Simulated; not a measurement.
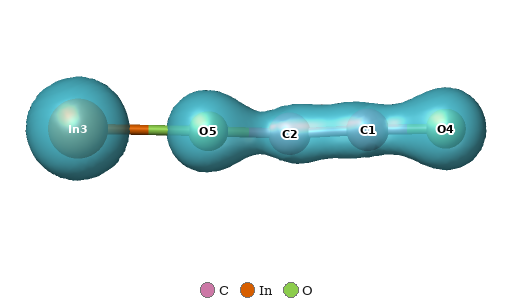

C2InO2 (SMILES [O-]C#C[O][In]) (charge −1). Isosurface of the electron density at 1.5 e/Å³ (cyan), seen from one side.

Geometry: r2SCAN-D4/def2-SVPD; core potentials replace the inner electrons of In; the highest occupied orbital lies above zero, a sign that basis and functional describe the outermost electron poorly.

All numbers below come from isolated molecule in a Gaussian basis; Kohn-Sham density functional theory, functional PBE0.

```xyz
5

C    -1.0774    0.2367    0.3257
C    -2.1055    0.6007    0.9659
In   -3.9540    1.8824    3.4465
O    -0.2172   -0.1816   -0.4511
O    -2.7859    1.1032    1.9440
```

### Which contacts does the surface bridge?

At this value the surface falls into two separate pieces. It bridges the sampled C–O (1.23 Å), C–C (1.26 Å) and C–O (1.29 Å) contacts, where the density stays above the isovalue. It is pinched off along the sampled In–O (2.06 Å) contacts. On the grid the lowest density along these lines, outside the cores, is 2.7 e/Å³ (C–O, 1.23 Å), 2.4 e/Å³ (C–C, 1.26 Å), 0.57 e/Å³ (In–O, 2.06 Å) and 2.2 e/Å³ (C–O, 1.29 Å).

The run behind this (5 atoms in its input) needed 7.5 s on 2 threads of Arm Neoverse V1. Command: `dft run input.yaml --threads 2 --pin off --max-ram 4350MiB --events-out events.jsonl --progress --plain --runs-dir runs`. The host was shared, and the program was a development build.
